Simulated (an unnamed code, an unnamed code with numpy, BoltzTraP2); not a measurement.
## CsCuCl2 (invented, CuAu-ordered zincblende type): Seebeck coefficient, 600 K against p-type doping, fitted and tested on a withheld row

System: CsCuCl2 (invented, CuAu-ordered zincblende type), 1 Cs, 1 Cu and 2 Cl in the cell, space group P-4m2. Cell as run: a = 4.162, b = 4.162, c = 6.731 Å, angles 90.0, 90.0, 90.0°, 4 atoms. From the study “Carriers in CsCuCl2 (invented, CuAu-ordered zincblende type)”.

Method: DFT LDA, scalar-relativistic, plane waves, PAW (unnamed code). Settings shared by all rows: cutoff 420 eV. Semilocal functionals usually give gaps that are too small, and light masses that are too light along with them. Spin–orbit coupling is left out, which can shift and split bands of the heavier elements. The structure was built on a prototype and is not known to exist; its stability against other structures was not tested.

Boltzmann transport in rigid bands with a constant relaxation time, without phonon drag. Mean of the diagonal.

The table, with one value held back:

```
p-type doping (cm⁻³)  Seebeck coefficient, 600 K (μV/K)
            1.000e17                              565.4
            1.000e18                              833.1
            3.000e18                              744.4
            1.000e19                              641.3
            3.000e19                              546.7
            1.000e20                              442.8
            3.000e20                                  ?
            1.000e21                              242.6
```

Q: Fit the rows given and predict the Seebeck coefficient, 600 K at p-type doping = 3.000e20 cm⁻³.

**Law.** For a non-degenerate semiconductor the Seebeck coefficient moves by (k/e) ln 10 = 198 μV/K for each decade of carriers, a straight line in log10 n. Only rows with |S| over 200 μV/K (a picked bound, near the onset of degeneracy) and past any maximum of |S| are used. In symbols, S = c0 + c1 log10 n, with Seebeck coefficient, 600 K in μV/K.

**Fit.** Least squares on 5 rows: the means are 19.5908 for log10 n and 523.56 for the value; the sums about the means are Sxx = 3.75583 and Sxy = -747.142. So c1 = Sxy/Sxx = -198.928 and c0 = 523.56 − c1 × 19.5908 = 4420.72.

```
p-type doping (cm⁻³)  log10 n  computed     fit  computed − fit
            3.000e18   18.477     744.4  745.13           -0.73
            1.000e19       19     641.3  641.09            0.21
            3.000e19   19.477     546.7  546.20            0.50
            1.000e20       20     442.8  442.16            0.64
            1.000e21       21     242.6  243.23           -0.63
```

The slope is -199 μV/K a decade, 100 % of the non-degenerate 198.

**Prediction.** At p-type doping = 3.000e20 cm⁻³, log10 n = 20.477, so the law predicts 347.27 μV/K. The computed value is 347.7 μV/K, 0.43 above the prediction (0.1 % of it). The row lies between fitted rows, so this is an interpolation. The miss is smaller than the rms residual of the fit, 0.57.

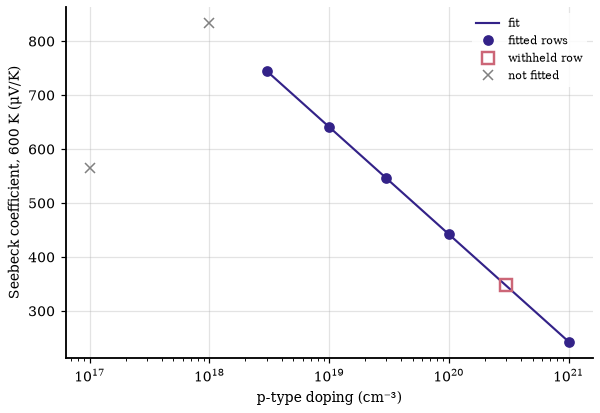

The rows, the fitted law and the withheld row.

Measured cost of this study's runs, whether or not they are used above (unnamed code, LDA, CsCuCl2, 4 atoms, cutoff 420 eV), all on 2 threads of Intel Xeon Platinum 8375C at 2.90GHz (Ice Lake), shared host:

| run | k-mesh | dense mesh | runs | wall time |
| --- | --- | --- | --- | --- |
| SCF | 4×4×4 | – | 1 | 3.8 s |
| cell relaxation | 4×4×4 | – | 1 | 21 s |
| cell relaxation | 6×6×4 | – | 2 | 7.1 to 37 s each |
| SCF, dense-mesh levels and bands, from a saved state | 6×6×4 | 14×14×10 | 1 | 23 s |
| SCF and states at listed k-points, from a saved state | 6×6×4 | – | 2 | 4.5 to 15 s each |

[Launcher and loader lines and one remark on files are left out of these logs.]

[Logs are printed without paths, hosts, clocks, repeated set-up lines and the standing remarks that a program may print on its own settings, such as how far it seeks lower states.]

[Hosts, paths, dates, database ids (printed as entryN), source tags and the programs' standing remarks are cut or masked in the printed files.]
